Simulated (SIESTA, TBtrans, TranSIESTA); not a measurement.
# 7 atomic layers of AlAs(001), As-terminated, between Al(100) leads (relaxed at zero bias, lead layers held): electron transport, part 2 of 3

Which level of theory is enough for the transmission of 7 atomic layers of AlAs(001), As-terminated, between Al(100) leads (relaxed at zero bias, lead layers held)? The current runs along the third cell vector; the first and last atoms are layers of the leads.

SIESTA 5.4.2, TranSIESTA 5.4.2 and TBtrans 5.4.2; PBE, numerical atomic orbitals (DZP), PseudoDojo norm-conserving files converted to PSML; other levels are named step by step (the session's first sound run).

So far. Step 2 (Relaxing the channel): The path lists 10 of the run's 11 geometries; the energy of the last one is missing from the table. From the first geometry to the last the energy changes by -1.36 eV. Step 3 (One principal layer of the lead): SIESTA lists orbital radii in bohr. The longest on the lead's atoms, 7.97 bohr, is 4.22 Å, so two such orbitals overlap up to 8.43 Å; the nearest atoms of layers two apart are 10.30 Å apart.

## Step 4: Self-consistent junction, 0 V

This step: PBE, numerical atomic orbitals (DZP), PseudoDojo norm-conserving files converted to PSML; open system by non-equilibrium Green functions (TranSIESTA 5.4.2).

System of this step: 7 atomic layers of AlAs(001), As-terminated, between Al(100) leads as built, then relaxed. The cell holds 33 atoms: 29 Al and 4 As. Its edges and angles: a = 4.040 Å, b = 4.040 Å, c = 35.735 Å, α = 90.0°, β = 90.0°, γ = 90.0°. Regions: left electrode layer, 8 atoms (8 Al); scattering region, 17 atoms (13 Al and 4 As); right electrode layer, 8 atoms (8 Al). The structure's axis is c.

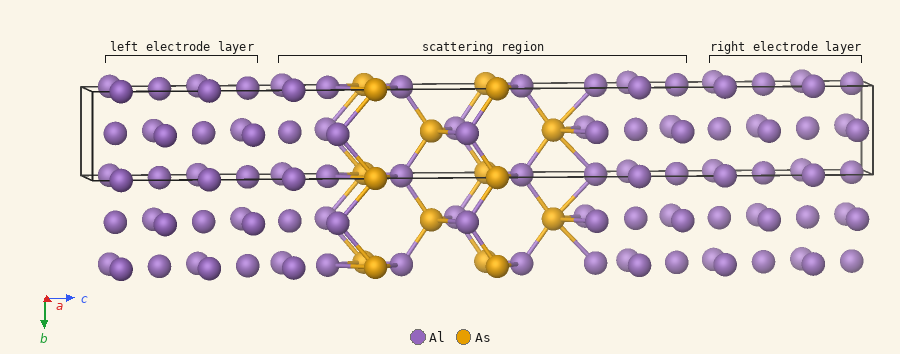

The cell of this step (aluminium purple, arsenic orange). 1×2×1 cells are drawn. Some periodic images of atoms are drawn too.

Now the junction itself. A periodic cycle gives a start, then the density is found from Green functions with open boundaries, summed on a complex contour that starts below the deepest valence shell.

File DEV.fdf:

```
SystemLabel DEV
NumberOfAtoms 33
NumberOfSpecies 2
%block ChemicalSpeciesLabel
  1 13 Al
  2 33 As
%endblock ChemicalSpeciesLabel
LatticeConstant 1.0 Ang
%block LatticeVectors
  4.040000 0.000000 0.000000
  0.000000 4.040000 0.000000
  0.000000 0.000000 35.734878
%endblock LatticeVectors
AtomicCoordinatesFormat Ang
%block AtomicCoordinatesAndAtomicSpecies
  0.000000 0.000000 1.010000 1
  2.020000 2.020000 1.010000 1
  2.020000 0.000000 3.030000 1
  0.000000 2.020000 3.030000 1
  0.000000 0.000000 5.050000 1
  2.020000 2.020000 5.050000 1
  2.020000 0.000000 7.070000 1
  0.000000 2.020000 7.070000 1
  -0.000000 0.000000 8.912830 1
  2.020000 2.020000 8.997904 1
  2.020000 -0.000000 10.732617 1
  0.000000 2.020000 10.933518 1
  0.000000 0.000000 12.658272 2
  2.020000 0.000000 14.106304 1
  2.020000 2.020000 15.480093 2
  -0.000000 2.020000 16.857800 1
  -0.000000 0.000000 18.233850 2
  2.020000 0.000000 19.611518 1
  2.020000 2.020000 21.062597 2
  2.020000 0.000000 22.994722 1
  -0.000000 2.020000 22.791083 1
  0.000000 -0.000000 24.744877 1
  2.020000 2.020000 24.837643 1
  2.020000 -0.000000 26.711727 1
  0.000000 2.020000 26.725633 1
  0.000000 0.000000 28.664878 1
  2.020000 2.020000 28.664878 1
  2.020000 0.000000 30.684878 1
  0.000000 2.020000 30.684878 1
  0.000000 0.000000 32.704878 1
  2.020000 2.020000 32.704878 1
  2.020000 0.000000 34.724878 1
  0.000000 2.020000 34.724878 1
%endblock AtomicCoordinatesAndAtomicSpecies
XC.Functional GGA
XC.Authors PBE
PAO.BasisSize DZP
PAO.EnergyShift 0.01 Ry
PAO.SplitNorm 0.15
Mesh.Cutoff 250 Ry
ElectronicTemperature 300 K
Spin non-polarized
MaxSCFIterations 200
SCF.MustConverge true
SCF.DM.Tolerance 0.002
SCF.H.Tolerance 0.03 eV
TS.SCF.DM.Tolerance 0.0001
TS.SCF.H.Tolerance 2.205e-04 Ry
SCF.Mixer.Method Pulay
SCF.Mixer.Weight 0.05
SCF.Mixer.History 10
WriteMullikenPop 1
%block kgrid.MonkhorstPack
  6 0 0 0.0
  0 6 0 0.0
  0 0 2 0.0
%endblock kgrid.MonkhorstPack
%block TS.Elecs
  Left
  Right
%endblock TS.Elecs
%block TS.Elec.Left
  HS ELEC.TSHS
  DM-init bulk
  chemical-potential Left
  semi-inf-direction -A3
  electrode-position 1
  bulk true
  Eta 0.0001 eV
  Out-of-core true
  tbt.Out-of-core false
%endblock TS.Elec.Left
%block TS.Elec.Right
  HS ELEC.TSHS
  DM-init bulk
  chemical-potential Right
  semi-inf-direction +A3
  electrode-position end -1
  bulk true
  Eta 0.0001 eV
  Out-of-core true
  tbt.Out-of-core false
%endblock TS.Elec.Right
%block TS.ChemPots
  Left
  Right
%endblock TS.ChemPots
%block TS.ChemPot.Left
  mu V/2
  contour.eq
    begin
      C-Left
      T-Left
    end
%endblock TS.ChemPot.Left
%block TS.Contour.C-Left
  part circle
  from -60.0 eV + V/2 to -10 kT + V/2
  points 40
  method g-legendre
%endblock TS.Contour.C-Left
%block TS.Contour.T-Left
  part tail
  from prev to inf
  points 10
  method g-fermi
%endblock TS.Contour.T-Left
%block TS.ChemPot.Right
  mu -V/2
  contour.eq
    begin
      C-Right
      T-Right
    end
%endblock TS.ChemPot.Right
%block TS.Contour.C-Right
  part circle
  from -60.0 eV - V/2 to -10 kT - V/2
  points 40
  method g-legendre
%endblock TS.Contour.C-Right
%block TS.Contour.T-Right
  part tail
  from prev to inf
  points 10
  method g-fermi
%endblock TS.Contour.T-Right
TS.Elecs.Neglect.Principal true
TS.Contours.Eq.Pole 2.5 eV
%block TS.Contours.nEq
  neq
%endblock TS.Contours.nEq
%block TS.Contour.nEq.neq
  part line
  from -|V|/2 - 5 kT to |V|/2 + 5 kT
  delta 0.02 eV
  method mid-rule
%endblock TS.Contour.nEq.neq
Diag.ParallelOverK true
SaveElectrostaticPotential true
DM.UseSaveDM true
SolutionMethod transiesta
TS.Voltage 0 eV
TS.SCF.dQ.Converge false
TS.Contours.nEq.Eta 0.005 eV
```

Started as:

```bash
> OMP_NUM_THREADS=1 mpirun -n 4 siesta DEV.fdf > dzp.scf0.out
```

Log:

```text
[set-up: chosen lines alone; mixer, timer, moment and ruler lines and repeats of a warning are left out throughout]
                           *  WELCOME TO SIESTA  *
reinit: Reading from file DEV.fdf
reinit: System Label: DEV
Semicore shell(s) with 10 electrons included in the valence for As
# WARNING: This information might be incomplete!
siesta: System type = bulk
initatomlists: Number of atoms, orbitals, and projectors:     33   449   594
redata: Spin configuration                          = none
redata: Mesh Cutoff                                 =   250.0000 Ry
redata: Max. number of SCF Iter                     =      200
Total number of electrons:   147.000000
siesta: k-grid: Number of k-points = 46
Electrode: Left has very few k-points in the semi-infinite direction, at least 20 is recommended.
ts: Voltage                                         =    0.0000 Volts
ts: Electronic temperature                          =  300.000000 K
ts: Solution method                                 =    BTD
ts:           >> Electrodes <<
ts: >> Left
ts:   Semi-infinite direction for electrode         = negative wrt. E3
ts:   Chemical shift                                =    0.000000 eV
ts:   Electronic temperature                        =  300.000000 K
ts:   Bulk H, S in electrode region                 =    T
ts: >> Right
ts:   Semi-infinite direction for electrode         = positive wrt. E3
ts:   Chemical shift                                =    0.000000 eV
ts:   Electronic temperature                        =  300.000000 K
ts:   Bulk H, S in electrode region                 =    T
ts:            >> Residual contour <<
ts:    Number of poles                              =   16
ts:          >> Equilibrium contour <<
 Left principal cell is perfect!
 Right principal cell is perfect!
Attempting to read DM, EDM from TSDE file... Failed...
Attempting to read DM from file... Failed...
transiesta: Initialization run using siesta
InitMesh: MESH = 40 x 40 x 360 = 576000
InitMesh: Mesh cutoff (required, used) =   250.000   270.931 Ry
[...]
iscf     Eharris(eV)        E_KS(eV)     FreeEng(eV)     dDmax    Ef(eV) dHmax(eV)
   scf:    1   -13189.959242   -13335.083449   -13335.106129  1.783218 -4.469749 67.265551
   scf:    2   -12064.273660   -12997.800701   -12997.831522  0.389659 -5.734861229.924020
   scf:    3   -13373.755132   -13367.623859   -13367.642848  0.283775 -4.600991  3.113158
   scf:    4   -13364.010300   -13366.780162   -13366.799978  0.011669 -4.608790 10.693514
   scf:    5   -13367.942855   -13367.934712   -13367.954380  0.008543 -4.620562  5.932163
[... further lines left out ...]
ts-scf:  198    66256.144307    36703.344228    36703.344228585.292055 -4.878392**********
ts-q:   160.945    21.608   -47.632    21.608   -51.549 -0.396E+02
ts-scf:  199   -22109.920722    -7936.412157    -7936.412157567.545332 -4.878392341.602681
ts-q:   229.448    21.608   -78.716    21.608  -164.280 -0.115E+03
ts-scf:  200   128931.618912    35460.028136    35460.028136574.393367 -4.878392**********
SCF_NOT_CONV: SCF did not converge in maximum number of steps (required).
[...]
Stopping Program from Node:    0
```

Run time: 35 min. Hardware: 4 MPI ranks of Arm Neoverse V1, shared host; peak memory 1.7 GiB.

The run stopped without converging, so none of its numbers is a property of the system.

The cycle did not settle within its cap; gentler mixing or a higher electronic temperature are the usual first tries.

## Step 5: The junction at zero bias, case periodic cell

This step: PBE, numerical atomic orbitals (DZP), PseudoDojo norm-conserving files converted to PSML; periodic run of the junction (SIESTA 5.4.2).

Changed here: periodic cell. A periodic run needs no contour and no self-energies in its cycle; at zero bias it agrees with the open one where the leads screen well.

Changes to DEV.fdf since step 4:

```diff
@@ -59,6 +59,4 @@
 SCF.MustConverge true
-SCF.DM.Tolerance 0.002
-SCF.H.Tolerance 0.03 eV
-TS.SCF.DM.Tolerance 0.0001
-TS.SCF.H.Tolerance 2.205e-04 Ry
+SCF.DM.Tolerance 0.0001
+SCF.H.Tolerance 0.001 eV
 SCF.Mixer.Method Pulay
@@ -156,5 +154,3 @@
 DM.UseSaveDM true
-SolutionMethod transiesta
-TS.Voltage 0 eV
-TS.SCF.dQ.Converge false
-TS.Contours.nEq.Eta 0.005 eV
+SolutionMethod diagon
+TS.HS.Save true
```

Started as:

```bash
> OMP_NUM_THREADS=1 mpirun -n 4 siesta DEV.fdf > periodic.scf0.out
```

Log:

```text
[...]
initatomlists: Number of atoms, orbitals, and projectors:     33   449   594
siesta: k-grid: Number of k-points = 46
Attempting to read DM from file... Failed...
InitMesh: MESH = 40 x 40 x 360 = 576000
[...]
iscf     Eharris(eV)        E_KS(eV)     FreeEng(eV)     dDmax    Ef(eV) dHmax(eV)
[...]
scf:   20   -13368.277537   -13368.277533   -13368.296350  0.000052 -4.318883  0.002236
   scf:   21   -13368.277537   -13368.277535   -13368.296352  0.000072 -4.318789  0.002635
   scf:   22   -13368.277537   -13368.277536   -13368.296353  0.000038 -4.318723  0.001597
   scf:   23   -13368.277538   -13368.277537   -13368.296353  0.000034 -4.318678  0.000938
[...]
SCF Convergence by DM+H criterion
max |DM_out - DM_in|         :     0.0000340288
max |H_out - H_in|      (eV) :     0.0009382796
SCF cycle converged after 23 iterations
siesta:         Total =  -13368.277537
siesta:         Fermi =      -4.318678
Job completed
```

Wall time 3.2 min (4 MPI ranks); peak memory 1.7 GiB.

Counted from each run's Fermi level, the end layer's on-site energies lie 0.077 eV from those of the bulk electrode, a step that scatters a little.

## Step 6: Transmission at zero bias

This step: PBE, numerical atomic orbitals (DZP), PseudoDojo norm-conserving files converted to PSML; Hamiltonian of the periodic cell between leads' self-energies (TBtrans 5.4.2).

T(E) comes from the Green function of the saved Hamiltonian with both leads attached, energy by energy.

File TBT.fdf:

```
TS.Voltage 0 eV
TBT.HS DEV.TSHS
%block TBT.k
  12 0 0 0.0
  0 12 0 0.0
  0 0 1 0.0
%endblock TBT.k
%block TBT.Contour.line
  from -0.62 eV to 0.62 eV
  delta 0.04 eV
  method mid-rule
%endblock TBT.Contour.line
TBT.T.Bulk true
TBT.DOS.Gf true
TBT.T.Eig 0
TBT.Elecs.Eta 0.0001 eV
%include DEV.fdf
```

Started as:

```bash
> OMP_NUM_THREADS=1 mpirun -n 4 tbtrans TBT.fdf > periodic.tbt0.out
```

Log:

```text
[set-up: chosen lines alone; mixer, timer, moment and ruler lines and repeats of a warning are left out throughout]
                           *  WELCOME TO TBtrans  *
reinit: Reading from file TBT.fdf
reinit: System Label: DEV
tbt: Number of transport k-points = 74
tbt: Electronic temperature (reference)             =  300.0000 K
tbt: No applied bias
tbt:           >> Electrodes <<
tbt: >> Left
tbt:   Chemical shift                               =    0.000000 eV
tbt:   Electronic temperature                       =  300.000000 K
tbt:   Electrode self-energy imaginary Eta          =  0.1000E-03 eV
tbt: >> Right
tbt:   Chemical shift                               =    0.000000 eV
tbt:   Electronic temperature                       =  300.000000 K
tbt:   Electrode self-energy imaginary Eta          =  0.1000E-03 eV
ts:              >> TBtrans contour <<
 Left principal cell is perfect!
 Right principal cell is perfect!
Region (17): [A]-device
  [ 9 -- 25 ]
  [ 1 -- 8 ]
  [ 9 -- 14 ]
  [ 26 -- 33 ]
  [ 19 -- 25 ]
Region (3): [TRI] device region
tbt: [memory] sum of electrode and sparse: 23.351 MB
tbt: Estimated file size of DEV.TBT.nc: 3.964 MB
[...]
Currents (ensure entire Fermi function window):
Left -> Right, V [V] / I [A]:  0.00000     V /  0.00000     A
Left -> Right, V [V] / P [W]:  0.00000     V /  0.00000     W
```

Elapsed: 85 s, on 4 MPI ranks; peak memory 0.26 GiB.

This step gave:

| Property | Result |
| --- | --- |
| transmission at the Fermi level | 0.06758 |
| open channels of the lead | 3.173 |
| conductance | 0.06989 G₀ |
| conductance per area | 3.32e13 S/m² |

One spin. Transmission against energy, zero at the Fermi level:

| energy (eV) | transmission |
| --- | --- |
| -0.600 | 0.0360 |
| -0.480 | 0.0385 |
| -0.320 | 0.0918 |
| -0.200 | 0.0844 |
| -0.080 | 0.0696 |
| 0.000 | 0.0676 |
| 0.080 | 0.0796 |
| 0.200 | 0.0990 |
| 0.320 | 0.139 |
| 0.400 | 0.163 |
| 0.480 | 0.147 |
| 0.600 | 0.171 |

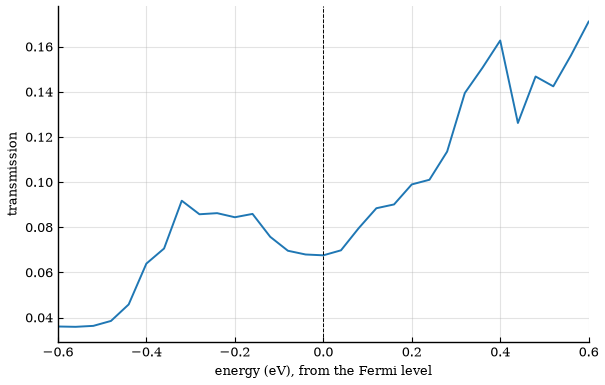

Transmission, plotted against energy.

At the mean Fermi level; k in fractions of b1, b2. Transmission by k, the first 40 of 74 rows:

| k1 | k2 | weight | t |
| --- | --- | --- | --- |
| -0.4167 | 0 | 0.01389 | 0.09375 |
| -0.3333 | 0 | 0.01389 | 0.2274 |
| -0.25 | 0 | 0.01389 | 0.1745 |
| -0.1667 | 0 | 0.01389 | 0.1816 |
| -0.08333 | 0 | 0.01389 | 0.298 |
| 0 | 0 | 0.006944 | 0.1152 |
| 0.5 | 0 | 0.006944 | 7.07e-6 |
| -0.4167 | 0.08333 | 0.01389 | 4.05e-4 |
| -0.3333 | 0.08333 | 0.01389 | 0.1054 |
| -0.25 | 0.08333 | 0.01389 | 0.005294 |
| -0.1667 | 0.08333 | 0.01389 | 0.01722 |
| -0.08333 | 0.08333 | 0.01389 | 0.07735 |
| 0 | 0.08333 | 0.01389 | 0.2756 |
| 0.08333 | 0.08333 | 0.01389 | 0.07735 |
| 0.1667 | 0.08333 | 0.01389 | 0.01722 |
| 0.25 | 0.08333 | 0.01389 | 0.005294 |
| 0.3333 | 0.08333 | 0.01389 | 0.1054 |
| 0.4167 | 0.08333 | 0.01389 | 4.05e-4 |
| 0.5 | 0.08333 | 0.01389 | 0.001413 |
| -0.4167 | 0.1667 | 0.01389 | 0.02595 |
| -0.3333 | 0.1667 | 0.01389 | 0.03666 |
| -0.25 | 0.1667 | 0.01389 | 0.04318 |
| -0.1667 | 0.1667 | 0.01389 | 0.03158 |
| -0.08333 | 0.1667 | 0.01389 | 0.01577 |
| 0 | 0.1667 | 0.01389 | 0.1956 |
| 0.08333 | 0.1667 | 0.01389 | 0.01577 |
| 0.1667 | 0.1667 | 0.01389 | 0.03158 |
| 0.25 | 0.1667 | 0.01389 | 0.04318 |
| 0.3333 | 0.1667 | 0.01389 | 0.03666 |
| 0.4167 | 0.1667 | 0.01389 | 0.02595 |
| 0.5 | 0.1667 | 0.01389 | 0.01281 |
| -0.4167 | 0.25 | 0.01389 | 0.04394 |
| -0.3333 | 0.25 | 0.01389 | 0.05808 |
| -0.25 | 0.25 | 0.01389 | 0.05238 |
| -0.1667 | 0.25 | 0.01389 | 0.04292 |
| -0.08333 | 0.25 | 0.01389 | 0.005022 |
| 0 | 0.25 | 0.01389 | 0.1999 |
| 0.08333 | 0.25 | 0.01389 | 0.005022 |
| 0.1667 | 0.25 | 0.01389 | 0.04292 |
| 0.25 | 0.25 | 0.01389 | 0.05238 |

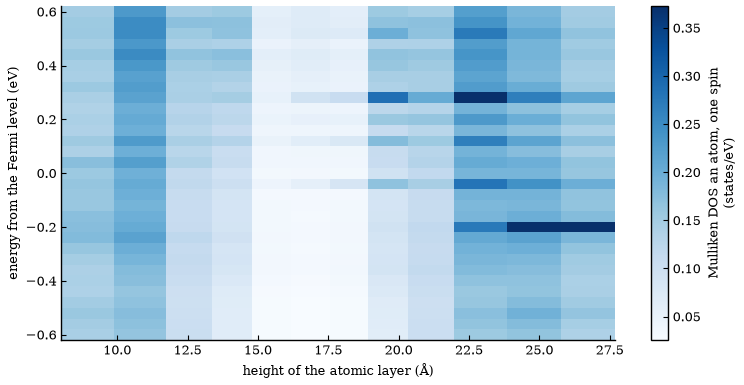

Mulliken DOS an atom, one spin over height of the atomic layer and energy from the Fermi level.

One spin. Open channels of the lead against energy, zero at the Fermi level:

| energy (eV) | open channels of the lead |
| --- | --- |
| -0.600 | 3.06 |
| -0.520 | 3.01 |
| -0.400 | 3.06 |
| -0.320 | 3.14 |
| -0.240 | 3.20 |
| -0.120 | 3.26 |
| -0.040 | 3.31 |
| 0.000 | 3.17 |
| 0.040 | 3.23 |
| 0.120 | 3.17 |
| 0.240 | 3.13 |
| 0.320 | 3.35 |
| 0.400 | 3.35 |
| 0.520 | 3.55 |
| 0.600 | 3.66 |

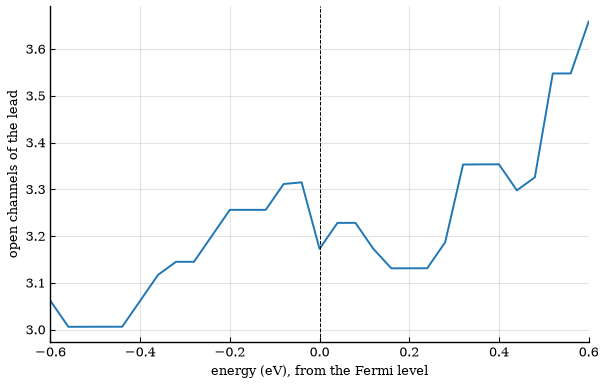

Open channels of the lead, plotted against energy.

One spin; device region. Table of density of states, device by energy, zero at the Fermi level; read off at these points:

| energy (eV) | density of states, device (states/eV) |
| --- | --- |
| -0.600 | 1.96 |
| -0.480 | 2.04 |
| -0.320 | 2.23 |
| -0.200 | 3.36 |
| -0.080 | 2.31 |
| -0.040 | 2.90 |
| 0.000 | 2.31 |
| 0.080 | 2.29 |
| 0.120 | 2.87 |
| 0.200 | 2.62 |
| 0.280 | 3.47 |
| 0.320 | 2.64 |
| 0.480 | 2.61 |
| 0.520 | 3.01 |
| 0.600 | 2.67 |

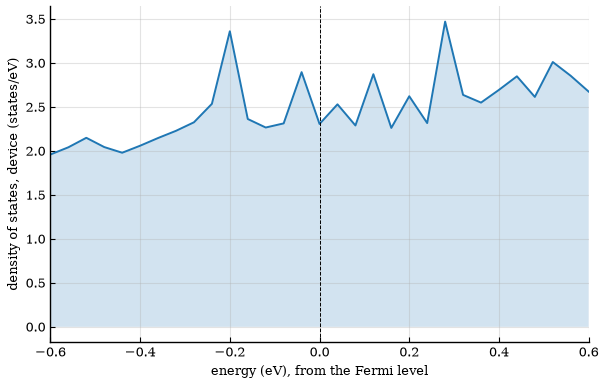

Density of states, device, plotted against energy.

The conductance is 0.0699 G0. By hand: With G0 = 2e²/h = 77.48 µS, G = 0.0699 × 77.48 µS = 5.42 µS, a resistance of 185 kΩ a cell. Per area that is a resistance of 0.0301 Ω µm².

## Step 7: Self-consistent junction, 0 V, case basis SZP, periodic cell

This step: PBE, numerical atomic orbitals (SZP), PseudoDojo norm-conserving files converted to PSML; periodic run of the junction (SIESTA 5.4.2).

Changed here: basis SZP, periodic cell. A smaller basis is cheaper as a rule and a larger one more complete; the conductance shows what that is worth. The electrode was run again at this level first.

Changes to DEV.fdf since step 5:

```diff
@@ -51,3 +51,3 @@
 XC.Authors PBE
-PAO.BasisSize DZP
+PAO.BasisSize SZP
 PAO.EnergyShift 0.01 Ry
```

Started as:

```bash
> OMP_NUM_THREADS=1 mpirun -n 4 siesta DEV.fdf > szp.scf0.out
```

Log:

```text
[...]
initatomlists: Number of atoms, orbitals, and projectors:     33   317   594
siesta: k-grid: Number of k-points = 46
Attempting to read DM from file... Failed...
InitMesh: MESH = 40 x 40 x 360 = 576000
[...]
iscf     Eharris(eV)        E_KS(eV)     FreeEng(eV)     dDmax    Ef(eV) dHmax(eV)
[...]
scf:   19   -13358.400107   -13358.400104   -13358.419818  0.000086 -4.315421  0.003144
   scf:   20   -13358.400115   -13358.400110   -13358.419822  0.000307 -4.315232  0.001475
   scf:   21   -13358.400111   -13358.400110   -13358.419822  0.000029 -4.315207  0.001215
   scf:   22   -13358.400112   -13358.400111   -13358.419823  0.000024 -4.315194  0.000802
[...]
SCF Convergence by DM+H criterion
max |DM_out - DM_in|         :     0.0000244555
max |H_out - H_in|      (eV) :     0.0008022167
SCF cycle converged after 22 iterations
siesta:         Total =  -13358.400111
siesta:         Fermi =      -4.315194
Job completed
```

The job ended after 1.8 min (4 MPI ranks; peak memory 1.4 GiB).

Counted from each run's Fermi level, the end layer's on-site energies lie 0.078 eV from those of the bulk electrode, a step that scatters a little. The largest force on an atom between the electrode layers is 0.57 eV/Å.

## Step 8: T(E) at 0 V

This step: PBE, numerical atomic orbitals (SZP), PseudoDojo norm-conserving files converted to PSML; Hamiltonian of the periodic cell between leads' self-energies (TBtrans 5.4.2).

TBT.fdf is that of step 6.

Started as:

```bash
> OMP_NUM_THREADS=1 mpirun -n 4 tbtrans TBT.fdf > szp.tbt0.out
```

Log:

```text
[set-up: chosen lines alone; mixer, timer, moment and ruler lines and repeats of a warning are left out throughout]
                           *  WELCOME TO TBtrans  *
reinit: Reading from file TBT.fdf
reinit: System Label: DEV
tbt: Number of transport k-points = 74
tbt: Electronic temperature (reference)             =  300.0000 K
tbt: No applied bias
tbt:           >> Electrodes <<
tbt: >> Left
tbt:   Chemical shift                               =    0.000000 eV
tbt:   Electronic temperature                       =  300.000000 K
[...]
tbt:   Electronic temperature                       =  300.000000 K
tbt:   Electrode self-energy imaginary Eta          =  0.1000E-03 eV
ts:              >> TBtrans contour <<
 Left principal cell is perfect!
 Right principal cell is perfect!
Region (17): [A]-device
  [ 9 -- 25 ]
  [ 1 -- 8 ]
  [ 9 -- 14 ]
  [ 26 -- 33 ]
  [ 19 -- 25 ]
Region (3): [TRI] device region
tbt: [memory] sum of electrode and sparse: 14.077 MB
tbt: Estimated file size of DEV.TBT.nc: 2.808 MB
[...]
Currents (ensure entire Fermi function window):
Left -> Right, V [V] / I [A]:  0.00000     V /  0.00000     A
Left -> Right, V [V] / P [W]:  0.00000     V /  0.00000     W
```

The job ended after 32 s (4 MPI ranks; peak memory 0.25 GiB).

One spin. Table of transmission by energy, zero at the Fermi level:

| energy (eV) | transmission |
| --- | --- |
| -0.600 | 0.0321 |
| -0.520 | 0.0326 |
| -0.440 | 0.0363 |
| -0.400 | 0.0434 |
| -0.320 | 0.0688 |
| -0.280 | 0.0884 |
| -0.240 | 0.0835 |
| -0.160 | 0.0785 |
| -0.120 | 0.0756 |
| -0.040 | 0.0626 |
| 0.000 | 0.0617 |
| 0.040 | 0.0645 |
| 0.120 | 0.0754 |
| 0.160 | 0.0880 |
| 0.240 | 0.0883 |
| 0.320 | 0.139 |
| 0.400 | 0.142 |
| 0.440 | 0.131 |
| 0.520 | 0.122 |
| 0.600 | 0.148 |

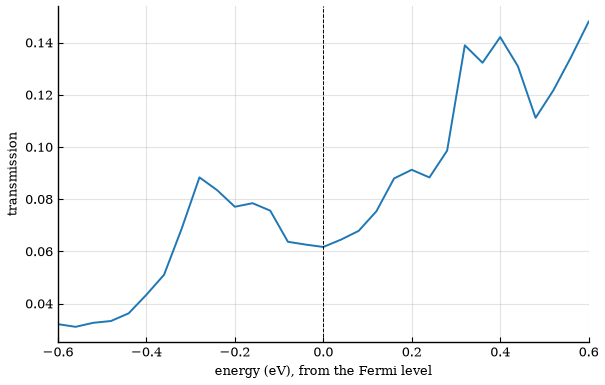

Transmission, plotted against energy.

The conductance is 0.0638 G0, 8.7 % under that of the case periodic cell. Per area that is a resistance of 0.0330 Ω µm².

[end of part 2 of 3]

[Logs are printed without paths, hosts, clocks, repeated set-up lines and the standing remarks that a program may print on its own settings, such as how far it seeks lower states.]

[Hosts, paths, dates, database ids (printed as entryN), source tags and the programs' standing remarks are cut or masked in the printed files.]

[The hand estimate by Mott's formula is printed only where it lies within 25 % of the full integral.]
